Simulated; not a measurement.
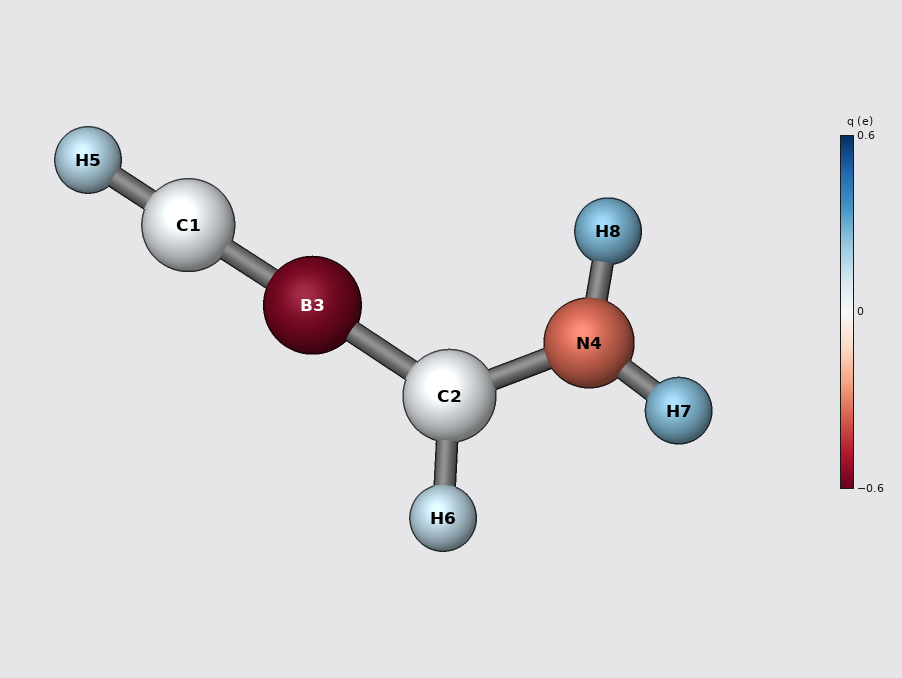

Atoms are coloured by their Mulliken charges. The geometry was computed by an optimisation with PBE0-D4/def2-TZVP. No frequency run is at hand to confirm it as a minimum. Level of theory: RKS PBE0-D4/def2-TZVP.

Which atom carries the highest charge (most positive or least negative)?

Answer. H8 (0.27 e).

And the lowest?

Answer. B3 (−0.56 e).

Give the Mulliken charges atom by atom.

```tsv
atom	value (e)
C1	0.03
C2	0.03
B3	−0.56
N4	−0.34
H5	0.17
H6	0.15
H7	0.26
H8	0.27
```

Mulliken values depend strongly on the basis set and can even reverse the polarity of a bond.

Cost: a run of the PBE0-D4/def2-TZVP calculation behind this (8 atoms in its input) took 19 s on 2 threads of Intel Xeon Platinum 8259CL. The host was shared, so the time is rough. The program was a development build.
